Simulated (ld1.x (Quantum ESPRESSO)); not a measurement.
# Os: generating and testing a TM potential

Task: generate the file, and judge it by its errors in other configurations, its logarithmic derivatives, its ghosts and its cutoff.

Method: ld1.x (Quantum ESPRESSO) 7.5, PBEsol, scalar-relativistic.

### 1 Settings

The settings as typed:

```json
{
  "element": "osmium (Os, Z = 76)",
  "type": "norm-conserving Troullier–Martins (Kleinman–Bylander form)",
  "frozen core": "[Xe]",
  "valence charge": "22",
  "reference configuration": "4f14 5d6 6s2 6p0",
  "partial waves": "6s (bound): rc 2.30 bohr; 6p (bound, empty): rc 2.80 bohr; 5d (bound): rc 1.60 bohr; 4f (bound): rc 1.00 bohr",
  "local potential": "all-electron potential smoothed inside 1.60 bohr (lloc = -2)",
  "core correction": "a·sin(br)/r model core, default radius (core density twice the valence density)"
}
```

The nodes and maxima of the atom's own shells, from an earlier all-electron run, set the scale for the radii.

All-electron outer shells of the reference configuration (PBEsol, scalar-relativistic, ld1.x):

| shell | level (eV) | outermost node (bohr) | outermost maximum (bohr) |
| --- | --- | --- | --- |
| 5s | -91.60 | 0.51 | 0.91 |
| 4f | -52.02 | – | 0.40 |
| 5p | -50.86 | 0.55 | 1.03 |
| 5d | -6.29 | 0.60 | 1.36 |
| 6s | -6.19 | 1.20 | 2.48 |
| 6p | -1.23 | 1.44 | 3.51 |

### 2 Generating the potential

Contents of Os.in:

```
 &input
   title='Os', zed=76., rel=1, dft='PBESOL', iswitch=3,
   config='[Xe] 4f14 5d6 6s2 6p0',
   nld=4, rlderiv=3.05, eminld=-6.0, emaxld=5.0, deld=0.02
 /
 &inputp
   pseudotype=2, tm=.true., lloc=-2, rcloc=1.60,
   nlcc=.true.,
   file_pseudopw='Os.UPF', file_wfcaegen='ae.wfc', file_wfcncgen='nc.wfc', file_beta='beta', file_chi='chi'
 /
4
6S  1  0   2.00   0.00  2.30  2.30  0.0
6P  2  1   0.00   0.00  2.80  2.80  0.0
5D  3  2   6.00   0.00  1.60  1.60  0.0
4F  4  3  14.00   0.00  1.00  1.00  0.0
 &test
   configts(1)='4f14 5d6 6s2 6p0'
 /
```

Run with:

```console
$ ld1.x < Os.in > Os.out
```

What the program wrote to Os.out (without the banner and most projector matrices):

```text
     Program LD1 v.7.5
     --------------------------- All-electron run ----------------------------

     Os
     scalar relativistic calculation

     atomic number is 76.00
     dft =PBESOL   lsd =0 sic =0 latt =0  beta=0.20 tr2=1.0E-14
     Exchange-correlation= PBESOL
                           (   1   4  10   8   0   0   0)
     mesh =1275 r(mesh) =  98.91557 a.u. xmin = -7.00 dx = 0.01250
     1 Ry =  13.60569312 eV, c = 137.03599908

     n l     nl                  e(Ry)          e(Ha)          e(eV)
     1 0     1S 1( 2.00)     -5428.1758     -2714.0879    -73854.0935
     2 0     2S 1( 2.00)      -945.3856      -472.6928    -12862.6268
     2 1     2P 1( 6.00)      -823.2099      -411.6050    -11200.3415
     3 0     3S 1( 2.00)      -219.9895      -109.9948     -2993.1102
     3 1     3P 1( 6.00)      -184.1242       -92.0621     -2505.1369
     4 0     4S 1( 2.00)       -46.4009       -23.2004      -631.3158
     4 1     4P 1( 6.00)       -34.6380       -17.3190      -471.2743
     3 2     3D 1(10.00)      -144.0654       -72.0327     -1960.1092
     5 0     5S 1( 2.00)        -6.7323        -3.3662       -91.5981
     5 1     5P 1( 6.00)        -3.7382        -1.8691       -50.8611
     4 2     4D 1(10.00)       -20.0430       -10.0215      -272.6991
     4 3     4F 1(14.00)        -3.8235        -1.9118       -52.0217
     5 2     5D 1( 6.00)        -0.4620        -0.2310        -6.2855
     6 0     6S 1( 2.00)        -0.4548        -0.2274        -6.1873
     6 1     6P 1( 0.00)        -0.0906        -0.0453        -1.2329

     final scf error:  2.9E-16 reached in  29 iterations

     Etot =  -34497.821360 Ry,  -17248.910680 Ha, -469366.770842 eV

     Ekin =   38242.691081 Ry,   19121.345541 Ha,  520318.319048 eV
     Encl =  -85517.352213 Ry,  -42758.676107 Ha,-1163522.850902 eV
     Eh   =   13443.271206 Ry,    6721.635603 Ha,  182905.022594 eV
     Exc  =    -666.431434 Ry,    -333.215717 Ha,   -9067.261582 eV

     normalization and overlap integrals

     s(1S/1S) =  1.000000  <r> =   0.0177  <r2> =    0.0004  r(max) =   0.0110
     s(2S/2S) =  1.000000  <r> =   0.0749  <r2> =    0.0066  r(max) =   0.0636
     s(2P/2P) =  1.000000  <r> =   0.0673  <r2> =    0.0055  r(max) =   0.0520
     s(3S/3S) =  1.000000  <r> =   0.1939  <r2> =    0.0430  r(max) =   0.1794
     s(3P/3P) =  1.000000  <r> =   0.1946  <r2> =    0.0439  r(max) =   0.1772
     s(4S/4S) =  1.000000  <r> =   0.4319  <r2> =    0.2106  r(max) =   0.4042
     s(4P/4P) =  1.000000  <r> =   0.4596  <r2> =    0.2402  r(max) =   0.4250
     s(3D/3D) =  1.000000  <r> =   0.1762  <r2> =    0.0364  r(max) =   0.1450
     s(5S/5S) =  1.000000  <r> =   1.0056  <r2> =    1.1355  r(max) =   0.9110
     s(5P/5P) =  1.000000  <r> =   1.1694  <r2> =    1.5497  r(max) =   1.0323
     s(4D/4D) =  1.000000  <r> =   0.4891  <r2> =    0.2769  r(max) =   0.4357
     s(4F/4F) =  1.000000  <r> =   0.5566  <r2> =    0.3823  r(max) =   0.4042
     s(5D/5D) =  1.000000  <r> =   1.8164  <r2> =    3.9945  r(max) =   1.3590
     s(6S/6S) =  1.000000  <r> =   2.9655  <r2> =   10.0668  r(max) =   2.4763
     s(6P/6P) =  1.000000  <r> =   4.6432  <r2> =   25.6773  r(max) =   3.5140

     ------------------------ End of All-electron run ------------------------

     --------------------- Generating NC pseudopotential ---------------------

      Generating local potential from pseudized AE potential:
      Matching radius rcloc =   1.6000
      Enforcing V''(0)=0 (lloc=-2)

      Local pseudo, rcloc= 1.599 Estimated cut-off energy=    12.60 Ry

      Computing core charge for nlcc:

       r > 0.33 : true rho core
       r < 0.33 : rho core = a sin(br)/r    a= 150.45  b=   5.18

      Integrated core pseudo-charge :  30.35

      Wfc   6S  rcut= 2.326  Using Troullier-Martins method

      Wfc   6P  rcut= 2.771  Using Troullier-Martins method

      Wfc   5D  rcut= 1.599  Using Troullier-Martins method

      Wfc   4F  rcut= 0.994  Using Troullier-Martins method

     ------------------- End of pseudopotential generation -------------------

     [... the all-electron block is printed once more ...]


     Computing logarithmic derivative in   3.04359
     Computing logarithmic derivative in   3.04359
     Computing the partial wave expansion
     R is outside the sphere for l=    0 j= 0.00
     R is outside the sphere for l=    1 j= 0.00
     R is outside the sphere for l=    2 j= 0.00
     R is outside the sphere for l=    3 j= 0.00

     ---------------------- Testing the pseudopotential ----------------------

     Os
     scalar relativistic calculation

     atomic number is 76.00   valence charge is 22.00
     dft =PBESOL   lsd =0 sic =0 latt =0  beta=0.20 tr2=1.0E-14
     mesh =1275 r(mesh) =  98.91557 xmin = -7.00 dx = 0.01250

     n l     nl             e AE (Ry)        e PS (Ry)    De AE-PS (Ry)
     4 3     4F   1(14.00)       -3.82352       -3.82355        0.00003
     3 2     5D   1( 6.00)       -0.46198       -0.46197       -0.00000
     1 0     6S   1( 2.00)       -0.45476       -0.45476        0.00000
     2 1     6P   1( 0.00)       -0.09062       -0.09062       -0.00000

     eps = 8.4E-15  iter =  7

     Etot =  -34497.821360 Ry,  -17248.910680 Ha, -469366.770842 eV
     Etotps =  -618.661883 Ry,    -309.330941 Ha,   -8417.323724 eV

     Ekin =     867.814309 Ry,     433.907154 Ha,   11807.215176 eV
     Encl =    -998.625306 Ry,    -499.312653 Ha,  -13586.989452 eV
     Ehrt =     459.474071 Ry,     229.737035 Ha,    6251.463203 eV
     Ecxc =    -183.964154 Ry,     -91.982077 Ha,   -2502.959829 eV
     (Ecc =    -108.163270 Ry,     -54.081635 Ha,   -1471.636264 eV)
     Epseu=    -763.360803 Ry,    -381.680401 Ha,  -10386.052822 eV

     ---------------------- End of pseudopotential test ----------------------
```

Run time: 2 s. Hardware: 1 thread of Neoverse-V1, shared host. This counts the later configuration tests of the new file too.

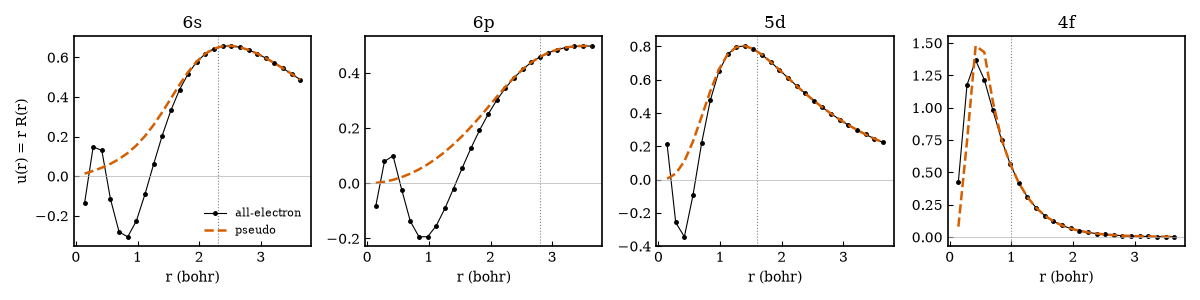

All-electron and pseudo partial waves (6s, 6p, 5d, 4f), with the matching radii dotted. The curves join 26 sampled radii, too few to resolve the innermost nodes.

(Continued in part 2 of 2.)
